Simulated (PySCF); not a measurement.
## C$_{4}$H$_{3}$Cl: energy and gradient calculation

- system: C$_{4}$H$_{3}$Cl
- method: HF/def2-SVP, RHF (PySCF 2.14.0)

The geometry comes from this level: GFN2-xTB.

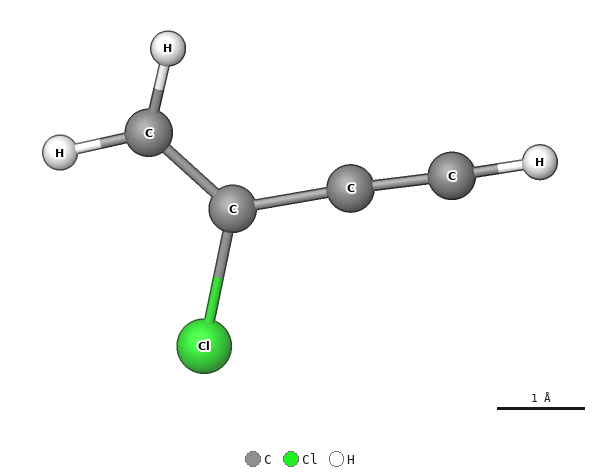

**Figure 1.** The structure as given in the input (ball-and-stick view, seen at a tilt).

The input (calc.py):
```python
from pyscf import gto, scf

mol = gto.M(
    atom='geometry.xyz',
    verbose=3,
    basis='def2-svp',
    spin=0,
    max_memory=1860,
)

calc0 = scf.RHF(mol)
calc0.conv_tol = 1e-10
calc0.kernel()
if not calc0.converged:
    calc0 = calc0.newton().run(calc0.mo_coeff, calc0.mo_occ)

etot = calc0.e_tot
print(f'total energy: {etot:.8f} hartree')
grad = calc0.nuc_grad_method().kernel()
dip = calc0.dip_moment()
pop, q = calc0.mulliken_pop()
```

File geometry.xyz:
```
8
C4H3Cl
C     -0.749820     1.728320     0.995120
C     -0.292690     0.845050     0.322210
C      0.256660    -0.145360    -0.518450
C      0.348320    -1.432960    -0.209500
Cl     0.829990     0.466480    -2.047470
H     -1.157330     2.477770     1.605930
H      0.774960    -2.149360    -0.887980
H     -0.010090    -1.789950     0.740140
```

Machine: 1 thread of Intel Xeon @ 2.70GHz, 189 GiB of memory available, shared host.

Run as:
```bash
OMP_NUM_THREADS=1 python calc.py
```

Output:
```
converged SCF energy = -612.35916227296
total energy: -612.35916227 hartree
--------------- RHF gradients ---------------
         x                y                z
0 C    -0.0127705321     0.0276521958     0.0177579048
1 C     0.0172318260    -0.0337353079    -0.0251366517
2 C    -0.0085320654     0.0212158065     0.0101053121
3 C     0.0003709496    -0.0077801306     0.0027678296
4 Cl    -0.0012549973     0.0017714317     0.0023373191
5 H     0.0053288520    -0.0108286762    -0.0077604492
6 H    -0.0020451789     0.0017338505     0.0036281352
7 H     0.0016711461    -0.0000291698    -0.0036993999
----------------------------------------------
Dipole moment(X, Y, Z, Debye): -0.48507, -0.77169,  1.38795
 ** Mulliken pop  **
pop of  0 C 1s            1.98965
pop of  0 C 2s            0.87417
pop of  0 C 3s            0.53513
pop of  0 C 2px           0.61216
pop of  0 C 2py           0.68707
pop of  0 C 2pz           0.65280
pop of  0 C 3px           0.35716
pop of  0 C 3py           0.23945
pop of  0 C 3pz           0.30071
pop of  0 C 3dxy          0.00658
pop of  0 C 3dyz          0.00746
pop of  0 C 3dz^2         0.00710
pop of  0 C 3dxz          0.00453
pop of  0 C 3dx2-y2       0.00708
pop of  1 C 1s            1.99018
pop of  1 C 2s            0.88851
pop of  1 C 3s            0.11581
pop of  1 C 2px           0.62729
pop of  1 C 2py           0.70820
pop of  1 C 2pz           0.66864
pop of  1 C 3px           0.32625
pop of  1 C 3py           0.13827
pop of  1 C 3pz           0.25073
pop of  1 C 3dxy          0.00929
pop of  1 C 3dyz          0.01016
pop of  1 C 3dz^2         0.00835
pop of  1 C 3dxz          0.00578
pop of  1 C 3dx2-y2       0.00855
pop of  2 C 1s            1.98970
pop of  2 C 2s            0.90895
pop of  2 C 3s            0.20061
pop of  2 C 2px           0.61600
pop of  2 C 2py           0.77801
pop of  2 C 2pz           0.60004
pop of  2 C 3px           0.41559
pop of  2 C 3py           0.23992
pop of  2 C 3pz           0.26039
pop of  2 C 3dxy          0.01360
pop of  2 C 3dyz          0.02094
pop of  2 C 3dz^2         0.01473
pop of  2 C 3dxz          0.00863
pop of  2 C 3dx2-y2       0.00950
pop of  3 C 1s            1.98967
pop of  3 C 2s            0.86628
pop of  3 C 3s            0.24166
pop of  3 C 2px           0.55760
pop of  3 C 2py           0.74315
pop of  3 C 2pz           0.69411
pop of  3 C 3px           0.38831
pop of  3 C 3py           0.20062
pop of  3 C 3pz           0.26156
pop of  3 C 3dxy          0.00927
pop of  3 C 3dyz          0.01087
pop of  3 C 3dz^2         0.00629
pop of  3 C 3dxz          0.00289
pop of  3 C 3dx2-y2       0.00631
pop of  4 Cl 1s           1.99949
pop of  4 Cl 2s           1.99174
pop of  4 Cl 3s           1.20720
pop of  4 Cl 4s           0.75660
pop of  4 Cl 2px          1.98187
pop of  4 Cl 2py          1.98194
pop of  4 Cl 2pz          1.97775
pop of  4 Cl 3px          0.74508
pop of  4 Cl 3py          0.75109
pop of  4 Cl 3pz          0.60071
pop of  4 Cl 4px          1.14288
pop of  4 Cl 4py          1.14167
pop of  4 Cl 4pz          0.80971
pop of  4 Cl 3dxy         0.00267
pop of  4 Cl 3dyz         0.01027
pop of  4 Cl 3dz^2        0.01528
pop of  4 Cl 3dxz         0.01036
pop of  4 Cl 3dx2-y2      0.00097
pop of  5 H 1s            0.74217
pop of  5 H 2s            0.15304
pop of  5 H 2px           0.00750
pop of  5 H 2py           0.01324
pop of  5 H 2pz           0.01043
pop of  6 H 1s            0.75054
pop of  6 H 2s            0.14841
pop of  6 H 2px           0.00655
pop of  6 H 2py           0.01034
pop of  6 H 2pz           0.01029
pop of  7 H 1s            0.75072
pop of  7 H 2s            0.14983
pop of  7 H 2px           0.00586
pop of  7 H 2py           0.00502
pop of  7 H 2pz           0.01654
 ** Mulliken atomic charges  **
charge of    0C =     -0.28105
charge of    1C =      0.24401
charge of    2C =     -0.07662
charge of    3C =      0.02141
charge of    4Cl =     -0.12728
charge of    5H =      0.07362
charge of    6H =      0.07387
charge of    7H =      0.07203
```

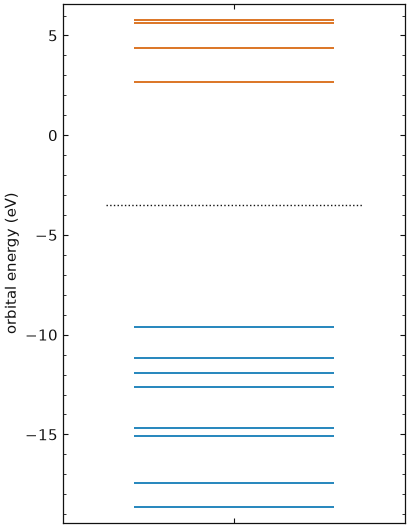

**Figure 2.** Orbital energies near the frontier; the dotted line parts filled from empty levels, and levels within 0.02 eV of each other stand side by side. Highest filled −9.63 eV, lowest empty 2.66 eV, 12.29 eV apart.

Key numbers:

```tsv
quantity	value
outcome	converged
total energy	−612.359162 hartree
basis functions	89
largest force	2.338 eV/Å
HOMO	−9.64 eV
LUMO	2.66 eV
dipole moment	1.66 D
wall time	6.3 s
peak memory	0.18 GiB
```
